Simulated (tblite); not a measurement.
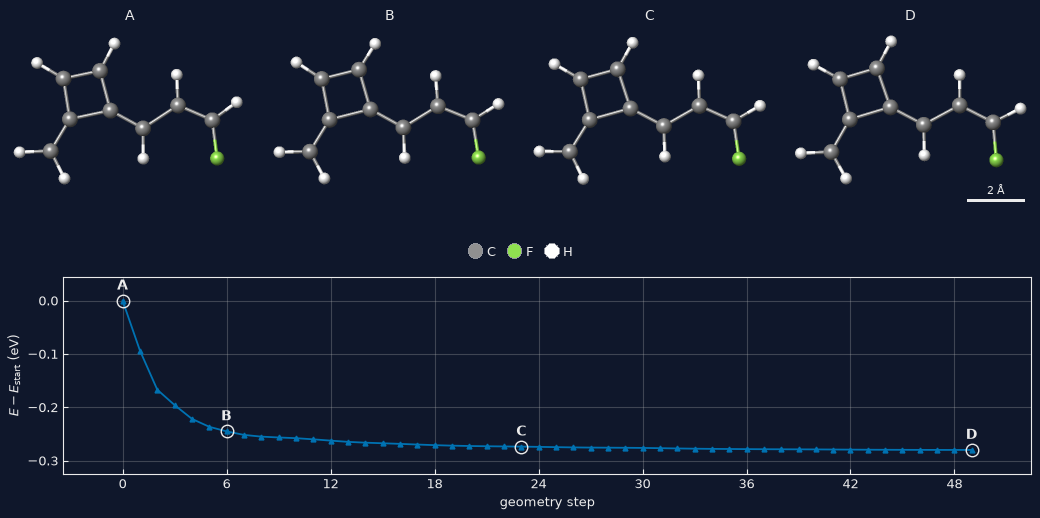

Frames of a relaxation of C8H7F, marked on the history of the run. Style: ball-and-stick. Shown face on.

All numbers below come from GFN2-xTB geometry optimisation, gas phase (tblite 0.8.0). 

Q: Describe the path.

A: An H atom moves most after the best rigid fit: 0.26 Å. Largest moves by element: H 0.26 Å, C 0.14 Å, F 0.07 Å. Among the contacts that change: C–C 1.315 → 1.354 Å, C–C 1.474 → 1.439 Å, C–C 1.463 → 1.494 Å, C–H 1.101 → 1.077 Å. Among the angles between lasting bonds that change: F–C–H 119.1° → 111.8°, C–C–H 119.8° → 125.9°, C–C–C 117.7° → 123.5°. Over 49 geometry steps the energy falls by 0.280 eV. Cost: 0.23 s on 1 thread of Arm Neoverse V2 (shared host). From step 0 to 6: an H atom moves most (0.09 Å), energy −0.245 eV. From step 6 to 23: H atoms move most (0.10 Å), energy −0.029 eV. From step 23 to 49: the F atom moves most (0.11 Å), energy −0.006 eV.
